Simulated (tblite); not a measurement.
Geometry relaxation, with input and output: C5H4BrF (charge −1) (part 1 of 2)

- system: C5H4BrF, charge −1, multiplicity 2
- method: GFN2-xTB geometry optimisation, gas phase (tblite 0.8.0)

It belongs to a series of runs on one base structure; here: electron added.

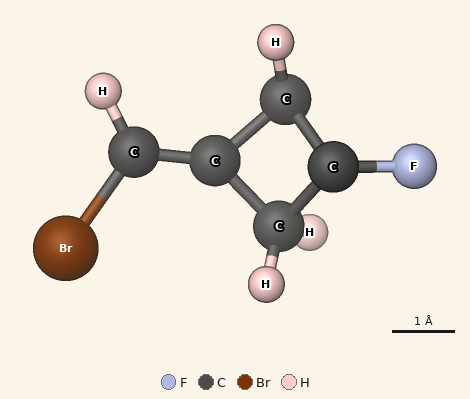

**Figure 1.** The input geometry (ball-and-stick view, seen at a tilt). Bond lengths as drawn: Br–C 1.91 Å, C–C 1.32 to 1.54 Å, C–F 1.36 Å and C–H 1.09 to 1.12 Å.

### Key numbers

```csv
quantity,value
outcome,converged
total energy,−589.3316 eV
hardware,"1 CPU thread, shared host"
peak memory,0.18 GiB
```

### Input file
```
{"job": {"kind": "relax", "xc": "GFN2-xTB", "basis": "xTB"}, "charge": -1, "multiplicity": 2}
F     -2.649900     0.334500     0.731800
C     -1.299400     0.201800     0.860200
C     -0.818700    -1.049500     0.101300
C      0.417600    -0.223300    -0.174700
C      1.698600    -0.526000    -0.290400
Br     2.959900     0.865100    -0.638300
C     -0.484800     0.957300    -0.198100
H     -0.658900    -1.929400     0.745400
H      2.078700    -1.561600    -0.217800
H     -1.155700     1.029800    -1.098000
H     -0.082000     1.904000     0.152600
```

The first line tells a small driver script what to run in tblite; the rest is the geometry in Å.

Launched with:
```bash
OMP_NUM_THREADS=1 python <driver script> task.json out
```

### Output
```
step      E/eV     max force
  0    -587.86772    4.219
  1    -588.43363    2.866
  2    -588.77769    1.907
  3    -588.92688    1.339
  4    -589.03600    0.737
  5    -589.06597    0.781
  6    -589.13501    0.624
  7    -589.15353    0.515
  8    -589.17515    0.358
  9    -589.18968    0.421
 10    -589.22158    0.590
 11    -589.25556    0.613
 12    -589.27546    0.573
 13    -589.29397    0.369
 14    -589.30149    0.240
 15    -589.30553    0.179
 16    -589.30903    0.205
 17    -589.31290    0.159
 18    -589.31607    0.138
 19    -589.31870    0.145
 20    -589.32054    0.111
 21    -589.32212    0.136
 22    -589.32400    0.171
 23    -589.32606    0.147
 24    -589.32755    0.087
 25    -589.32834    0.084
 26    -589.32882    0.065
 27    -589.32930    0.073
 28    -589.32982    0.064
 29    -589.33028    0.053
 30    -589.33058    0.047
 31    -589.33076    0.030
 32    -589.33086    0.025
 33    -589.33094    0.023
 34    -589.33102    0.032
 35    -589.33113    0.037
 36    -589.33125    0.033
 37    -589.33134    0.024
 38    -589.33139    0.017
 39    -589.33142    0.018
 40    -589.33147    0.023
 41    -589.33151    0.025
 42    -589.33154    0.016
 43    -589.33156    0.011
 44    -589.33157    0.009
```

### Trajectory as extended XYZ (Å, eV, eV/Å), 43 of the 45 frames kept, from step=0 to step=44
```
11
Properties=species:S:1:pos:R:3:forces:R:3 step=0 energy=-587.86772
F    -2.6499    0.3345    0.7318   -2.2260   0.8470   0.4100
C    -1.2994    0.2018    0.8602    1.0480  -2.5310  -2.4660
C    -0.8187   -1.0495    0.1013    2.3630   1.2290   3.2720
C     0.4176   -0.2233   -0.1747   -2.5830  -1.6620  -0.9220
C     1.6986   -0.5260   -0.2904    0.0810  -0.7130   0.0120
Br    2.9599    0.8651   -0.6383    0.5260   0.0560  -0.1220
C    -0.4848    0.9573   -0.1981   -0.3360   1.3390   0.5510
H    -0.6589   -1.9294    0.7454   -0.2090  -0.4390  -0.6960
H     2.0787   -1.5616   -0.2178    0.0400   0.9680  -0.0580
H    -1.1557    1.0298   -1.0980    1.1210   0.3670   0.4490
H    -0.0820    1.9040    0.1526    0.1750   0.5390  -0.4300
11
Properties=species:S:1:pos:R:3:forces:R:3 step=1 energy=-588.43363
F    -2.6817    0.3466    0.7376   -0.9780   0.4040   0.3770
C    -1.2844    0.1656    0.8250   -0.7090  -0.8340  -1.3080
C    -0.7849   -1.0319    0.1481    1.5150   0.0600   2.4320
C     0.3807   -0.2470   -0.1879   -0.0140  -0.7400  -1.0610
C     1.6998   -0.5362   -0.2903   -0.9100   0.1770  -0.0260
Br    2.9674    0.8659   -0.6400    0.1700  -0.1800  -0.0840
C    -0.4896    0.9765   -0.1902   -0.1610   0.2610   0.1820
H    -0.6619   -1.9357    0.7355   -0.2330  -0.6740  -0.5220
H     2.0793   -1.5478   -0.2186    0.2290   0.3770  -0.0360
H    -1.1397    1.0350   -1.0916    0.8570   0.5110   0.2400
H    -0.0795    1.9117    0.1464    0.2350   0.6370  -0.1940
11
Properties=species:S:1:pos:R:3:forces:R:3 step=2 energy=-588.77769
F    -2.7200    0.3620    0.7498   -0.2680  -0.0560   0.1720
C    -1.2967    0.1293    0.7768   -1.4940   1.1720   0.1710
C    -0.7319   -1.0232    0.2301    0.5250  -0.8770   0.8900
C     0.3653   -0.2758   -0.2207   -0.2390   0.8900  -0.6530
C     1.6767   -0.5357   -0.2909    0.7350   0.0330  -0.2150
Br    2.9749    0.8616   -0.6429   -0.0910  -0.2950  -0.0870
C    -0.4957    0.9910   -0.1823    0.2460  -0.6750   0.0370
H    -0.6692   -1.9557    0.7179   -0.1720  -1.2640  -0.0150
H     2.0855   -1.5324   -0.2199    0.2000   0.2170  -0.0350
H    -1.1110    1.0504   -1.0828    0.4410   0.5950  -0.2360
H    -0.0724    1.9313    0.1389    0.1160   0.2590  -0.0290
11
Properties=species:S:1:pos:R:3:forces:R:3 step=3 energy=-588.92688
F    -2.7415    0.3677    0.7574   -0.1120  -0.1620   0.0540
C    -1.3233    0.1323    0.7592   -0.8940   0.5660   0.2720
C    -0.7013   -1.0325    0.2779   -0.1910   0.2160   0.6200
C     0.3499   -0.2733   -0.2440    0.8090   0.3530  -0.1930
C     1.6828   -0.5369   -0.2947   -0.0250   0.5200  -0.2450
Br    2.9768    0.8554   -0.6456   -0.0700  -0.2430  -0.1120
C    -0.4941    0.9871   -0.1779    0.0580  -0.2570  -0.0940
H    -0.6748   -1.9844    0.7107   -0.1250  -1.3270   0.1260
H     2.0908   -1.5217   -0.2210    0.2730  -0.1170  -0.0240
H    -1.0921    1.0661   -1.0831    0.2750   0.5900  -0.3900
H    -0.0679    1.9429    0.1351    0.0030  -0.1400  -0.0130
11
Properties=species:S:1:pos:R:3:forces:R:3 step=4 energy=-589.03600
F    -2.7708    0.3720    0.7666    0.0060  -0.2460  -0.0540
C    -1.3626    0.1370    0.7409    0.0570   0.1150   0.2780
C    -0.6714   -1.0288    0.3463   -0.3880   0.1370   0.3320
C     0.3494   -0.2707   -0.2716    0.1190  -0.0870   0.7220
C     1.6848   -0.5269   -0.3037    0.2200   0.2240  -0.2700
Br    2.9789    0.8446   -0.6510    0.0620  -0.0500  -0.1630
C    -0.4932    0.9837   -0.1746   -0.1690   0.0020  -0.2720
H    -0.6834   -2.0420    0.7049   -0.1250  -0.1610  -0.1540
H     2.1023   -1.5123   -0.2228    0.1490  -0.0160  -0.0290
H    -1.0652    1.0949   -1.0909    0.1300   0.5050  -0.4690
H    -0.0633    1.9512    0.1299   -0.0620  -0.4240   0.0780
11
Properties=species:S:1:pos:R:3:forces:R:3 step=5 energy=-589.06597
F    -2.7753    0.3687    0.7673   -0.0250  -0.2310  -0.0550
C    -1.3688    0.1407    0.7427    0.1610   0.0540   0.1800
C    -0.6723   -1.0276    0.3622   -0.2210   0.1210   0.2280
C     0.3502   -0.2707   -0.2650    0.0770  -0.1770   0.7570
C     1.6896   -0.5223   -0.3094    0.0180   0.0600  -0.2400
Br    2.9801    0.8420   -0.6544    0.1120   0.0280  -0.1740
C    -0.4955    0.9824   -0.1783   -0.1830  -0.0170  -0.2040
H    -0.6868   -2.0536    0.7014   -0.1410   0.0520  -0.1540
H     2.1063   -1.5108   -0.2235    0.1160   0.0620  -0.0250
H    -1.0588    1.1074   -1.0995    0.1280   0.4160  -0.4140
H    -0.0635    1.9462    0.1304   -0.0430  -0.3690   0.1010
11
Properties=species:S:1:pos:R:3:forces:R:3 step=6 energy=-589.13501
F    -2.7873    0.3522    0.7673   -0.1070  -0.1600  -0.0500
C    -1.3810    0.1552    0.7535    0.1480  -0.1040  -0.1320
C    -0.6794   -1.0229    0.4083    0.2460  -0.0520   0.0150
C     0.3551   -0.2753   -0.2222   -0.0220  -0.1080   0.4440
C     1.7005   -0.5111   -0.3321   -0.4750  -0.3760  -0.1510
Br    2.9875    0.8373   -0.6694    0.1770   0.2040  -0.1760
C    -0.5068    0.9760   -0.1935   -0.0540  -0.0560   0.0220
H    -0.7007   -2.0802    0.6881   -0.1880   0.5090  -0.0450
H     2.1205   -1.5034   -0.2262    0.0510   0.2200   0.0090
H    -1.0380    1.1530   -1.1354    0.2040   0.0330  -0.0940
H    -0.0649    1.9220    0.1356    0.0200  -0.1100   0.1580
11
Properties=species:S:1:pos:R:3:forces:R:3 step=7 energy=-589.15353
F    -2.7915    0.3446    0.7662   -0.0910  -0.1430  -0.0540
C    -1.3824    0.1583    0.7558    0.0250  -0.1360  -0.1890
C    -0.6795   -1.0225    0.4206    0.2380   0.0150  -0.0010
C     0.3569   -0.2772   -0.2030   -0.0630   0.0020   0.2280
C     1.6972   -0.5131   -0.3410   -0.3680  -0.3050  -0.1910
Br    2.9920    0.8389   -0.6763    0.0930   0.1540  -0.1440
C    -0.5106    0.9732   -0.1980    0.0300  -0.0450   0.0950
H    -0.7074   -2.0801    0.6840   -0.1840   0.4210   0.0390
H     2.1254   -1.4986   -0.2268    0.0580   0.1540   0.0370
H    -1.0294    1.1664   -1.1472    0.2330  -0.0910   0.0130
H    -0.0652    1.9128    0.1397    0.0310  -0.0260   0.1670
11
Properties=species:S:1:pos:R:3:forces:R:3 step=8 energy=-589.17515
F    -2.7995    0.3324    0.7641   -0.0300  -0.1360  -0.0680
C    -1.3865    0.1587    0.7533   -0.1720  -0.1000  -0.1890
C    -0.6740   -1.0206    0.4392    0.0190   0.0760   0.0270
C     0.3572   -0.2784   -0.1772    0.0570   0.1410  -0.0720
C     1.6870   -0.5201   -0.3571   -0.0930  -0.0710  -0.3100
Br    2.9986    0.8429   -0.6878   -0.0710   0.0360  -0.0810
C    -0.5139    0.9693   -0.2010    0.1010   0.0370   0.1490
H    -0.7200   -2.0744    0.6801   -0.1550   0.1880   0.1520
H     2.1334   -1.4900   -0.2265    0.0690   0.0000   0.0870
H    -1.0122    1.1812   -1.1610    0.2480  -0.2250   0.1270
H    -0.0647    1.9017    0.1481    0.0260   0.0520   0.1770
11
Properties=species:S:1:pos:R:3:forces:R:3 step=9 energy=-589.18968
F    -2.8064    0.3223    0.7617   -0.0020  -0.1280  -0.0830
C    -1.3929    0.1566    0.7471   -0.2280  -0.0380  -0.1550
C    -0.6691   -1.0180    0.4539   -0.1100   0.1510   0.0050
C     0.3582   -0.2770   -0.1629    0.1000   0.1470  -0.1540
C     1.6788   -0.5261   -0.3736    0.1080   0.0510  -0.4040
Br    3.0016    0.8461   -0.6969   -0.1480  -0.0180  -0.0400
C    -0.5143    0.9679   -0.2000    0.1100   0.0720   0.1550
H    -0.7313   -2.0681    0.6801   -0.1270   0.0050   0.2150
H     2.1400   -1.4840   -0.2247    0.0530  -0.0740   0.1180
H    -0.9956    1.1870   -1.1674    0.2280  -0.2620   0.1550
H    -0.0637    1.8959    0.1567    0.0140   0.0930   0.1890
11
Properties=species:S:1:pos:R:3:forces:R:3 step=10 energy=-589.22158
F    -2.8229    0.2965    0.7544    0.0370  -0.0920  -0.1070
C    -1.4123    0.1515    0.7290   -0.2260   0.0840  -0.1090
C    -0.6594   -1.0086    0.4884   -0.3250   0.1600  -0.0270
C     0.3619   -0.2716   -0.1333    0.3260   0.0680  -0.2450
C     1.6630   -0.5391   -0.4214    0.2650   0.1510  -0.5050
Br    3.0055    0.8530   -0.7184   -0.2170  -0.0470   0.0210
C    -0.5131    0.9664   -0.1940    0.1020   0.1470   0.1320
H    -0.7599   -2.0545    0.6850   -0.0570  -0.2330   0.2970
H     2.1560   -1.4713   -0.2177   -0.0320  -0.1170   0.1550
H    -0.9523    1.1948   -1.1787    0.1600  -0.2820   0.1860
H    -0.0612    1.8855    0.1809   -0.0330   0.1610   0.2020
11
Properties=species:S:1:pos:R:3:forces:R:3 step=12 energy=-589.27546
F    -2.8434    0.2518    0.7350    0.0290   0.0350  -0.1010
C    -1.4441    0.1419    0.6889   -0.0250   0.2830  -0.0500
C    -0.6562   -0.9880    0.5224   -0.1350   0.0430  -0.1350
C     0.3821   -0.2607   -0.0997    0.0230  -0.1500   0.0040
C     1.6398   -0.5665   -0.5179    0.4030   0.1150  -0.3190
Br    3.0017    0.8688   -0.7514   -0.1630  -0.0110   0.0350
C    -0.5027    0.9720   -0.1729    0.1340   0.0730   0.0630
H    -0.8075   -2.0235    0.7131    0.0580  -0.4800   0.3070
H     2.1735   -1.4530   -0.1984   -0.1970  -0.0540   0.0530
H    -0.8782    1.1780   -1.1777    0.0060  -0.0330  -0.0030
H    -0.0594    1.8818    0.2329   -0.1330   0.1790   0.1450
11
Properties=species:S:1:pos:R:3:forces:R:3 step=13 energy=-589.29397
F    -2.8437    0.2464    0.7279   -0.0290   0.0990  -0.0980
C    -1.4486    0.1462    0.6776    0.1170   0.1230   0.0440
C    -0.6607   -0.9827    0.5162   -0.0410  -0.3620  -0.0570
C     0.3889   -0.2626   -0.1009   -0.0450  -0.0850   0.1040
C     1.6450   -0.5704   -0.5423    0.1150   0.1210  -0.1540
Br    2.9943    0.8724   -0.7544   -0.1070   0.0070   0.0270
C    -0.4949    0.9766   -0.1644    0.1130   0.0230  -0.0480
H    -0.8127   -2.0273    0.7307    0.1120  -0.0560   0.1710
H     2.1679   -1.4518   -0.1927   -0.1140  -0.0830   0.0120
H    -0.8671    1.1653   -1.1708    0.0070   0.1070  -0.0930
H    -0.0630    1.8907    0.2470   -0.1280   0.1050   0.0920
11
Properties=species:S:1:pos:R:3:forces:R:3 step=14 energy=-589.30149
F    -2.8376    0.2528    0.7247   -0.0520   0.1200  -0.1020
C    -1.4411    0.1511    0.6804    0.0900  -0.0550   0.0920
C    -0.6683   -0.9893    0.4986    0.1670  -0.1440  -0.0330
C     0.3908   -0.2656   -0.1064   -0.1850  -0.0490   0.1450
C     1.6527   -0.5663   -0.5408   -0.0260   0.0420  -0.1150
Br    2.9880    0.8724   -0.7488   -0.0630   0.0190   0.0270
C    -0.4899    0.9792   -0.1636    0.0750  -0.0610  -0.0480
H    -0.8043   -2.0304    0.7402    0.0690  -0.0310   0.1060
H     2.1588   -1.4574   -0.1921   -0.0330  -0.0640  -0.0030
H    -0.8761    1.1581   -1.1662    0.0460   0.1620  -0.1210
H    -0.0677    1.8982    0.2479   -0.0870   0.0610   0.0510
11
Properties=species:S:1:pos:R:3:forces:R:3 step=15 energy=-589.30553
F    -2.8391    0.2529    0.7204    0.0070   0.1200  -0.1010
C    -1.4401    0.1523    0.6806    0.0680  -0.1380   0.0570
C    -0.6685   -0.9922    0.4984    0.1160  -0.0700  -0.0010
C     0.3912   -0.2677   -0.1009   -0.0040  -0.0160   0.0140
C     1.6537   -0.5650   -0.5508   -0.1600  -0.0710   0.0380
Br    2.9848    0.8735   -0.7499   -0.0580   0.0250   0.0230
C    -0.4868    0.9791   -0.1639    0.0070  -0.0450  -0.0250
H    -0.8045   -2.0332    0.7468    0.0780   0.0210   0.0860
H     2.1570   -1.4583   -0.1908   -0.0490   0.0260  -0.0600
H    -0.8713    1.1610   -1.1692    0.0740   0.1360  -0.0490
H    -0.0711    1.9004    0.2534   -0.0780   0.0120   0.0170
11
Properties=species:S:1:pos:R:3:forces:R:3 step=16 energy=-589.30903
F    -2.8387    0.2586    0.7166    0.0760   0.0840  -0.0970
C    -1.4366    0.1508    0.6838    0.0160  -0.1270   0.0030
C    -0.6665   -0.9970    0.4964    0.0270  -0.0040   0.0370
C     0.3902   -0.2699   -0.1004    0.0740   0.0310  -0.0470
C     1.6533   -0.5637   -0.5511   -0.1600  -0.1140   0.0590
Br    2.9812    0.8735   -0.7478   -0.0520   0.0270   0.0190
C    -0.4849    0.9781   -0.1656   -0.0600  -0.0260   0.0150
H    -0.7998   -2.0373    0.7519    0.0810   0.0480   0.0680
H     2.1534   -1.4597   -0.1923   -0.0330   0.0400  -0.0710
H    -0.8710    1.1661   -1.1715    0.0920   0.0890   0.0150
H    -0.0752    1.9030    0.2542   -0.0610  -0.0480  -0.0010
11
Properties=species:S:1:pos:R:3:forces:R:3 step=17 energy=-589.31290
F    -2.8386    0.2633    0.7083    0.1310   0.0400  -0.0790
C    -1.4348    0.1464    0.6843   -0.0330  -0.0490  -0.0740
C    -0.6631   -1.0017    0.4981   -0.0440   0.1000   0.0480
C     0.3909   -0.2711   -0.0969    0.0820   0.0300  -0.0800
C     1.6484   -0.5666   -0.5591   -0.0890  -0.1030   0.0830
Br    2.9756    0.8755   -0.7479   -0.0490   0.0180   0.0100
C    -0.4831    0.9768   -0.1655   -0.1120  -0.0050   0.0500
H    -0.7966   -2.0386    0.7614    0.0920   0.0110   0.0620
H     2.1501   -1.4592   -0.1938   -0.0220   0.0260  -0.0860
H    -0.8623    1.1733   -1.1745    0.0850   0.0350   0.0770
H    -0.0812    1.9046    0.2596   -0.0410  -0.1020  -0.0110
11
Properties=species:S:1:pos:R:3:forces:R:3 step=18 energy=-589.31607
F    -2.8362    0.2688    0.6995    0.1170   0.0010  -0.0560
C    -1.4336    0.1419    0.6829   -0.0690   0.0390  -0.1090
C    -0.6599   -1.0045    0.4995   -0.0870   0.0850   0.0660
C     0.3915   -0.2718   -0.0961    0.0390   0.0250  -0.0560
C     1.6434   -0.5707   -0.5647   -0.0060  -0.0320   0.0500
Br    2.9694    0.8775   -0.7473   -0.0390   0.0090   0.0010
C    -0.4829    0.9756   -0.1641   -0.1040   0.0110   0.0460
H    -0.7914   -2.0399    0.7717    0.1000   0.0220   0.0410
H     2.1463   -1.4589   -0.1965    0.0090  -0.0340  -0.0740
H    -0.8536    1.1796   -1.1752    0.0540   0.0000   0.0870
H    -0.0874    1.9050    0.2643   -0.0150  -0.1260   0.0040
11
Properties=species:S:1:pos:R:3:forces:R:3 step=19 energy=-589.31870
F    -2.8331    0.2721    0.6901    0.0360  -0.0170  -0.0310
C    -1.4349    0.1387    0.6785   -0.0600   0.0750  -0.1080
C    -0.6581   -1.0055    0.5035   -0.0750   0.0820   0.0520
C     0.3924   -0.2717   -0.0942   -0.0250  -0.0060  -0.0100
C     1.6382   -0.5755   -0.5723    0.0500   0.0360   0.0360
Br    2.9632    0.8801   -0.7480   -0.0260   0.0030  -0.0080
C    -0.4841    0.9747   -0.1616   -0.0440   0.0040   0.0100
H    -0.7868   -2.0393    0.7823    0.0970   0.0180   0.0340
H     2.1440   -1.4589   -0.1997    0.0240  -0.0770  -0.0680
H    -0.8424    1.1851   -1.1747    0.0080  -0.0150   0.0580
H    -0.0931    1.9029    0.2704    0.0140  -0.1010   0.0360
11
Properties=species:S:1:pos:R:3:forces:R:3 step=20 energy=-589.32054
F    -2.8304    0.2745    0.6832   -0.0610  -0.0180  -0.0150
C    -1.4367    0.1378    0.6737   -0.0490   0.0680  -0.0710
C    -0.6579   -1.0047    0.5070   -0.0390   0.0270   0.0360
C     0.3923   -0.2720   -0.0935   -0.0430  -0.0230   0.0220
C     1.6355   -0.5781   -0.5758    0.0590   0.0660   0.0250
Br    2.9586    0.8818   -0.7485   -0.0110   0.0030  -0.0120
C    -0.4857    0.9739   -0.1600    0.0270   0.0020  -0.0260
H    -0.7813   -2.0387    0.7898    0.0810   0.0360   0.0300
H     2.1427   -1.4603   -0.2034    0.0280  -0.0880  -0.0610
H    -0.8351    1.1888   -1.1733   -0.0290  -0.0140   0.0050
H    -0.0966    1.8996    0.2749    0.0380  -0.0570   0.0670
11
Properties=species:S:1:pos:R:3:forces:R:3 step=21 energy=-589.32212
F    -2.8298    0.2756    0.6774   -0.1350  -0.0120  -0.0070
C    -1.4396    0.1383    0.6683   -0.0250   0.0230  -0.0260
C    -0.6584   -1.0032    0.5116    0.0020   0.0070   0.0040
C     0.3919   -0.2725   -0.0921   -0.0370  -0.0310   0.0370
C     1.6340   -0.5793   -0.5782    0.0430   0.0530   0.0370
Br    2.9550    0.8832   -0.7494    0.0010   0.0050  -0.0130
C    -0.4868    0.9733   -0.1593    0.0740  -0.0030  -0.0500
H    -0.7757   -2.0374    0.7962    0.0550   0.0390   0.0380
H     2.1426   -1.4627   -0.2078    0.0150  -0.0630  -0.0640
H    -0.8292    1.1921   -1.1725   -0.0500  -0.0070  -0.0410
H    -0.0985    1.8953    0.2800    0.0560  -0.0110   0.0860
11
Properties=species:S:1:pos:R:3:forces:R:3 step=22 energy=-589.32400
F    -2.8315    0.2772    0.6706   -0.1710  -0.0070  -0.0060
C    -1.4432    0.1394    0.6618   -0.0160  -0.0220   0.0220
C    -0.6594   -1.0012    0.5168    0.0420  -0.0290  -0.0270
C     0.3911   -0.2739   -0.0903   -0.0020  -0.0200   0.0350
C     1.6332   -0.5796   -0.5788    0.0110   0.0180   0.0490
Br    2.9507    0.8849   -0.7505    0.0140   0.0080  -0.0120
C    -0.4870    0.9724   -0.1597    0.0910   0.0020  -0.0540
H    -0.7674   -2.0356    0.8042    0.0170   0.0430   0.0490
H     2.1425   -1.4668   -0.2148    0.0000  -0.0210  -0.0660
H    -0.8241    1.1961   -1.1724   -0.0550   0.0030  -0.0760
H    -0.0995    1.8899    0.2871    0.0680   0.0270   0.0850
```

The GFN2-xTB geometry optimisation behind this (11 atoms in its input) took 0.21 s on one thread of Arm Neoverse V2. The machine was shared with other jobs, which can slow a run.
